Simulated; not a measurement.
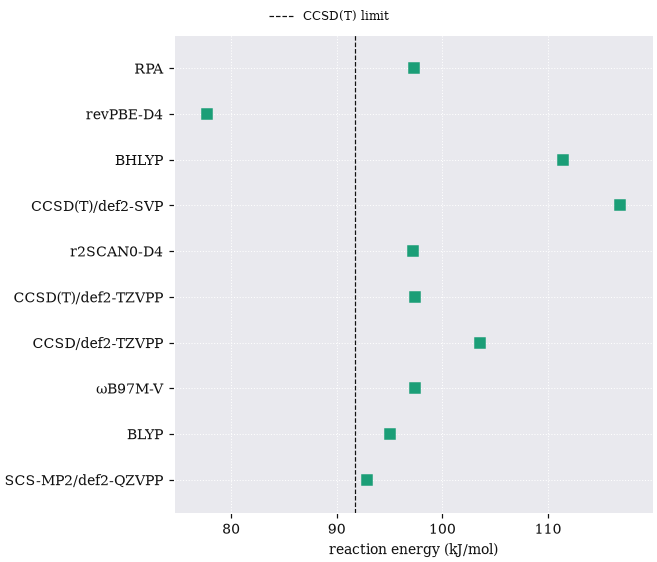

Electronic reaction energy of BGeH₅O₃ (OB(O)[O][GeH3]) + SiH₄Te ([SiH3][TeH]) → BSiH₅TeO₂ (OB(O)[Te][SiH3]) + GeH₄O ([OH][GeH3]) (SMILES in brackets) at several levels (functionals in def2-TZVPP unless a basis is named), isolated molecules at PBE0-D4 triple-zeta geometries, minima by their frequencies, no zero-point or thermal terms. The line is frozen-core CCSD(T) at the basis limit (MP2 extrapolated from triple and quadruple zeta, plus CCSD(T) less MP2 in a smaller set). RPA holds a correlation term that converges slowly with the basis, so part of the distance to the limit is basis error. No dispersion term is added to BHLYP and BLYP. The distance of CCSD(T)/def2-SVP, CCSD(T)/def2-TZVPP, CCSD/def2-TZVPP and SCS-MP2/def2-QZVPP to the limit includes basis error. Core potentials past Kr. The limit lies 5.7 kJ/mol from CCSD(T)/def2-TZVPP, so the line itself is uncertain by a part of that.

### What range do the values span, the line included?

From 77.7 kJ/mol (revPBE-D4) to 116.8 kJ/mol (CCSD(T)/def2-SVP).

### Give the values.

```tsv
level	kJ/mol	less CCSD(T) limit
RPA	97.3	5.6
revPBE-D4	77.7	−14.0
BHLYP	111.4	19.7
CCSD(T)/def2-SVP	116.8	25.1
r2SCAN0-D4	97.2	5.5
CCSD(T)/def2-TZVPP	97.4	5.7
CCSD/def2-TZVPP	103.5	11.8
ωB97M-V	97.4	5.7
BLYP	95.1	3.3
SCS-MP2/def2-QZVPP	92.9	1.2
CCSD(T) limit	91.7	0.0
```

Known limits of this run: no scalar relativity up to krypton; outer-core shells are correlated without core-valence functions, which makes the correlated values less sure; spin-orbit coupling is left out, and with Te it can shift these values; one conformer of each flexible molecule.
